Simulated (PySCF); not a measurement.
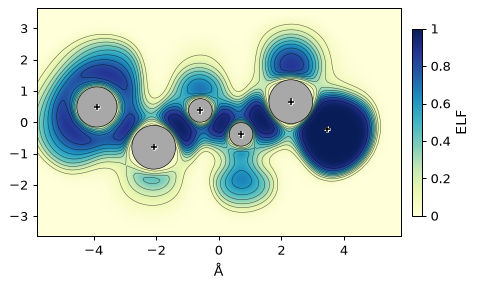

The ELF on a plane through atoms (crosses mark nuclei in the plane; grey discs cover the cores).

All numbers below come from CAM-B3LYP/def2-SVPD, SCF density, gas phase in PySCF.

Candidates:
A. C7H8GeO2Os (SMILES [O+]#[C-]->[Os+]1234([GeH3])(<-[C-]#[O+])<-[cH]5[cH]->1[cH]->2[cH-]->3[cH]->45)
B. C2H8BrFSi2 (SMILES F[C@H]([SiH3])C[SiH2]Br)

Q: Which system is this?

A: Candidate B: C2H8BrFSi2 on the plane of atoms C4, Si5 and Br6, which holds C, Si, Br and H. C–C (1.52 Å): the ELF peaks at about 0.95 between the atoms: localised, covalent bonding. C–Si (1.90 Å): the ELF peaks at about 1 between the atoms: localised, covalent bonding.

Time and hardware: of two timed runs behind this (TDDFT CAM-B3LYP/def2-SVPD; inputs of 14 to 19 atoms), the shorter needed 61 s of wall time and the longer 4.5 min, on one thread of Arm Neoverse V1. The hosts were shared with other jobs.
